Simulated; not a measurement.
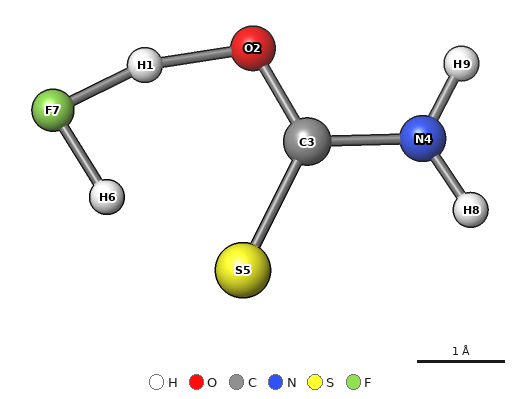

This is the input geometry for a saddle-point search of CH$_{4}$FNOS (coarse preliminary run). A ball-and-stick model, seen at a tilt.

The reaction that was planned forms S5–H6, H1–F7 and breaks H1–O2, H6–F7 (atoms numbered from 1 in input order).

Theory: RKS PBE0-D4/def2-SVP.

Input
```yaml
crystal:
  periodic: [false, false, false]
  atoms:
    - {symbol: H, position_ang: [-0.893648, 0.899619, -1.154618]}
    - {symbol: O, position_ang: [-0.756285, -0.295405, -0.739754]}
    - {symbol: C, position_ang: [0.109675, -0.324455, 0.188786]}
    - {symbol: N, position_ang: [0.372110, -1.516947, 0.736893]}
    - {symbol: S, position_ang: [0.960444, 1.054856, 0.783550]}
    - {symbol: H, position_ang: [0.047943, 2.028907, -0.405962]}
    - {symbol: F, position_ang: [-0.767542, 2.089842, -1.287233]}
    - {symbol: H, position_ang: [1.049043, -1.603712, 1.480477]}
    - {symbol: H, position_ang: [-0.121741, -2.332705, 0.397961]}
basis:
  gaussian: {orbitals: def2-SVP}
hamiltonian: {xc: pbe0, dispersion: d4}
saddle:
  f_tol: 0.04
  max_steps: 70
  order_check: false
  mode_guess:
    - [-0.0032, 1.9276, -0.4362]
    - [0.1080, -0.9392, 0.3260]
    - [0.0000, 0.0000, 0.0000]
    - [0.0000, 0.0000, 0.0000]
    - [-0.5104, 0.5448, -0.6653]
    - [1.1887, -0.5955, 1.3984]
    - [-0.7830, -0.9377, -0.6229]
    - [0.0000, 0.0000, 0.0000]
    - [0.0000, 0.0000, 0.0000]
```

Where does the saddle-point search end?

H6 moves most after the best rigid fit: 0.17 Å. Largest moves by element: H 0.17 Å, F 0.10 Å, S 0.09 Å, O 0.05 Å, C 0.05 Å, N 0.05 Å. Among the contacts that change: S5–H6 1.788 → 1.529 Å, H1–O2 1.272 → 1.174 Å, H6–F7 1.202 → 1.271 Å, H1–F7 1.204 → 1.164 Å. The search converged after 10 steps with a largest force component of 0.00075 eV/Å and a curvature of −8.05 eV/Å² along the mode that it followed.

Final geometry:

```xyz
9

H    -0.8783    0.8559   -1.1283
O    -0.7754   -0.2568   -0.7678
C     0.0856   -0.2947    0.1575
N     0.3616   -1.4751    0.7176
S     0.9183    1.1143    0.7263
H     0.1124    1.9002   -0.3089
F    -0.7428    2.0059   -1.2433
H     1.0422   -1.5500    1.4596
H    -0.1236   -2.2997    0.3873
```

The end point in the same view:

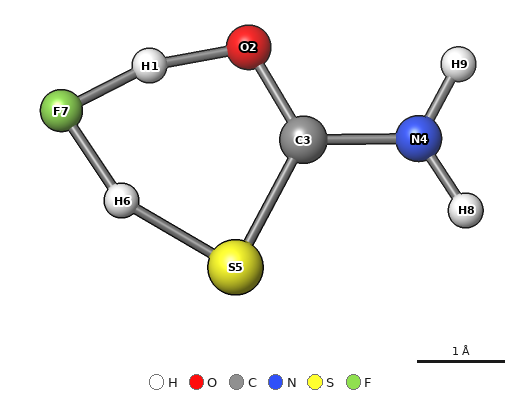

The run behind this (9 atoms in its input) took 35 s on 4 threads (processor not recorded). The program was a development build.
